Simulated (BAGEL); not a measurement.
**CSe (SMILES [C][Se]) at B3LYP/6-31G(d) (density fitting with cc-pvqz-jkfit, spherical functions)**

What is the energy change on altering one bond length of CSe at B3LYP/6-31G* (density fitting with cc-pvqz-jkfit, spherical functions)? 

The results are computed with BAGEL 1.2.2.

1 further run of the same task is left out (set aside as unsound or not needed).

## Step 1: The molecule

CSe: 2 atoms, total charge 0, spin state singlet. SMILES: `[C][Se]`. Geometry: relaxed at PBE0-D4/def2-TZVP.

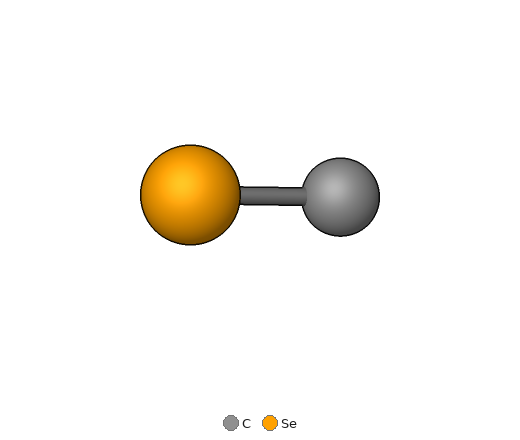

The structure, seen from a chosen angle (carbon grey, selenium orange).

## Step 2: A single-point energy at B3LYP/6-31G(d) (density fitting with cc-pvqz-jkfit, spherical functions)

input.json

```json
{ "bagel" : [

{
  "title" : "molecule",
  "basis" : "6-31gs.json",
  "df_basis" : "cc-pvqz-jkfit",
  "angstrom" : true,
  "geometry" : [
    { "atom" : "C", "xyz" : [    0.000000,    0.000000,   -0.008520 ] },
    { "atom" : "Se", "xyz" : [    0.000000,    0.000000,    1.662780 ] }
  ]
},
{
  "title" : "ks",
  "xc_func" : "b3lyp"
},
{
  "title" : "print",
  "file" : "orbitals.molden",
  "orbitals" : true
}

]}
```

The basis set 6-31G* is read from a file made from the Basis Set Exchange's data (not shown).

Command:

```
$ BAGEL_NUM_THREADS=1 BAGEL input.json > input.out
```

Log:

```text
* using 1 threads per process

  ===============================================================
  ===============================================================

  *** Geometry ***

  { "atom" : "C", "xyz" : [      0.000000,      0.000000,     -0.016100 ] },
  { "atom" : "Se", "xyz" : [      0.000000,      0.000000,      3.142199 ] },

  Number of auxiliary basis functions:      324

  Since a DF basis is specified, we compute 2- and 3-index integrals:
    o Being stored without compression. Storage requirement is 0.005 GB

  Number of basis functions:       46
  Number of electrons      :       40

    * METHOD: MOLECULE                             0.07

  *** Kohn-Sham DFT ***

    * Removing 1888 points whose weight is below 1.00e-10
    * Grid points: 27924

  === Nuclear Repulsion ===
    64.5917255889

       - DIIS with orbital gradients will be used.

  === KS iteration (b3lyp / 6-31gs.json) ===
      0      -2371.11113893          0.19058970           0.05
      1      -2180.62145308          0.56729657           0.05
      2      -2341.00875515          0.21812437           0.04
      3      -2323.08776087          0.42830790           0.04
      4      -2423.92432277          0.39970793           0.04
      5      -2427.02600169          0.33267629           0.05
      6      -2433.16871745          0.19858383           0.04
      7      -2438.09979242          0.06366886           0.04
      8      -2438.97281518          0.05101792           0.04
      9      -2439.24663298          0.01547543           0.04
     10      -2439.25991092          0.01283618           0.04
     11      -2439.26893656          0.01065731           0.04
     12      -2439.28802452          0.00318424           0.05
     13      -2439.28995735          0.00022625           0.04
     14      -2439.28996815          0.00003051           0.05
     15      -2439.28996840          0.00000580           0.04
     16      -2439.28996841          0.00000034           0.04
     17      -2439.28996841          0.00000011           0.04
     18      -2439.28996841          0.00000006           0.04
     19      -2439.28996841          0.00000001           0.04
     20      -2439.28996841          0.00000001           0.04
     21      -2439.28996841          0.00000000           0.04
    * SCF iteration converged.

    * Permanent dipole moment:
           (   -0.000000,     0.000000,    -0.698691) a.u.

    * METHOD: KS                                   1.04

    * METHOD: PRINT                                0.00

  ===============================================================
```

Run time: 1.3 s. Hardware: 1 thread of Arm Neoverse V2, shared host; peak memory 0.14 GiB.

## Step 3: The distorted shape at the same level

calc.json

```json
{ "bagel": [

{
  "title": "molecule",
  "basis": "6-31gs.json",
  "df_basis": "cc-pvqz-jkfit",
  "angstrom": true,
  "geometry": [
    { "atom": "C", "xyz": [    0.000000,    0.000000,   -0.259220 ] },
    { "atom": "Se", "xyz": [    0.000000,    0.000000,    1.662780 ] }
  ]
},
{ "title": "ks", "xc_func": "b3lyp" },
{ "title": "print", "file": "orbitals.molden", "orbitals": true }

]}
```

The basis set 6-31G* is read from a file made from the Basis Set Exchange's data (not shown).

Command:

```
$ BAGEL_NUM_THREADS=1 BAGEL calc.json > calc.out
```

Log:

```text
* using 1 threads per process

  ===============================================================
  ===============================================================

  *** Geometry ***

  { "atom" : "C", "xyz" : [      0.000000,      0.000000,     -0.489855 ] },
  { "atom" : "Se", "xyz" : [      0.000000,      0.000000,      3.142199 ] },

  Number of auxiliary basis functions:      324

  Since a DF basis is specified, we compute 2- and 3-index integrals:
    o Being stored without compression. Storage requirement is 0.005 GB

  Number of basis functions:       46
  Number of electrons      :       40

    * METHOD: MOLECULE                             0.07

  *** Kohn-Sham DFT ***

    * Removing 1705 points whose weight is below 1.00e-10
    * Grid points: 28107

  === Nuclear Repulsion ===
    56.1665717881

       - DIIS with orbital gradients will be used.

  === KS iteration (b3lyp / 6-31gs.json) ===
      0      -2370.61431018          0.18211679           0.05
      1      -2150.90230413          0.58301652           0.05
      2      -2339.89639756          0.21228019           0.05
      3      -2315.24612917          0.42959546           0.04
      4      -2327.90527528          0.36246271           0.04
      5      -2428.05761322          0.24397292           0.04
      6      -2432.50240337          0.21716218           0.04
      7      -2433.62662525          0.15063221           0.05
      8      -2430.97245535          0.13895206           0.04
      9      -2438.73587156          0.04179719           0.05
     10      -2438.04218696          0.07944223           0.05
     11      -2438.37588663          0.07038697           0.05
     12      -2438.73193973          0.05511552           0.05
     13      -2438.71447000          0.05679424           0.05
     14      -2439.25916225          0.00355664           0.05
     15      -2439.26117542          0.00045400           0.04
     16      -2439.26122366          0.00033125           0.04
     17      -2439.26124300          0.00006810           0.05
     18      -2439.26124387          0.00000304           0.05
     19      -2439.26124388          0.00000096           0.05
     20      -2439.26124388          0.00000085           0.04
     21      -2439.26124388          0.00000008           0.05
     22      -2439.26124388          0.00000002           0.05
     23      -2439.26124388          0.00000000           0.05
    * SCF iteration converged.

    * Permanent dipole moment:
           (   -0.000000,     0.000000,    -0.351606) a.u.

    * METHOD: KS                                   1.15

    * METHOD: PRINT                                0.00

  ===============================================================
```

Run time: 1.4 s. Hardware: 1 thread of Arm Neoverse V2, shared host; peak memory 0.14 GiB.

## Step 4: Outcome

Level: B3LYP/6-31G* (density fitting with cc-pvqz-jkfit, spherical functions).

| quantity | value |
| --- | --- |
| first shape: total energy | -2439.28997 Eh |
| first shape: dipole moment | 1.78 D |
| first shape: HOMO energy | -8.10 eV |
| first shape: LUMO energy | -2.42 eV |
| first shape: HOMO–LUMO gap | 5.68 eV |
| distorted shape: total energy | -2439.26124 Eh |
| distorted shape: dipole moment | 0.89 D |
| distorted shape: HOMO energy | -8.18 eV |
| distorted shape: LUMO energy | -3.34 eV |
| distorted shape: HOMO–LUMO gap | 4.85 eV |
| energy change with the C1–Se2 bond stretched from 1.671 to 1.922 Å | 0.782 eV |

With the C1–Se2 bond stretched from 1.671 to 1.922 Å the energy rises by 0.78 eV (18.0 kcal/mol). The first shape isn't relaxed at this level, so the change isn't measured from a minimum.
